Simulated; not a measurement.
```sh
dft run in.yaml --threads 2 --pin off --events-out ev --progress --plain --max-ram 4352MiB
```

```yaml
crystal:
  periodic: [false, false, false]
  atoms:
    - {symbol: C, position_ang: [-0.441805, 0.971641, -0.312022]}
    - {symbol: Si, position_ang: [1.825075, -2.397875, 1.040236]}
    - {symbol: C, position_ang: [0.548068, -1.557216, 0.441311]}
    - {symbol: Cl, position_ang: [-0.783976, -0.811523, -0.163380]}
    - {symbol: H, position_ang: [-1.346529, 1.424900, -0.715616]}
    - {symbol: H, position_ang: [-0.209520, 1.314295, 0.692827]}
    - {symbol: H, position_ang: [0.408687, 1.055780, -0.983345]}
basis:
  gaussian: {orbitals: def2-TZVPP}
hamiltonian: {xc: {name: B3LYP}, dispersion: d4}
```

Work out the structure from the coordinates.

Formula C2H3ClSi. This geometry has Cs symmetry. Coordination: 1 C tetrahedral; 1 C linear; 1 Cl bent.

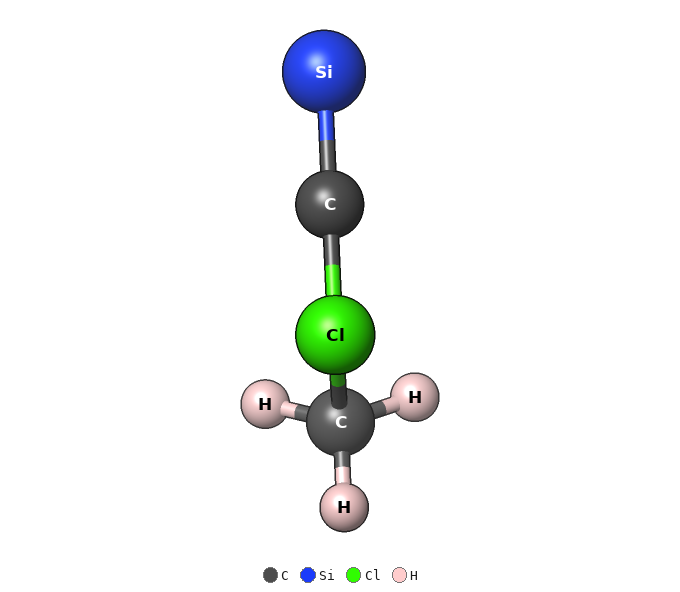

A run of the B3LYP-D4/def2-TZVPP calculation behind this (7 atoms in its input) took 5.5 s (wall time) on 2 threads of Intel Xeon Platinum 8259CL. The host was shared, and the program was a development build.
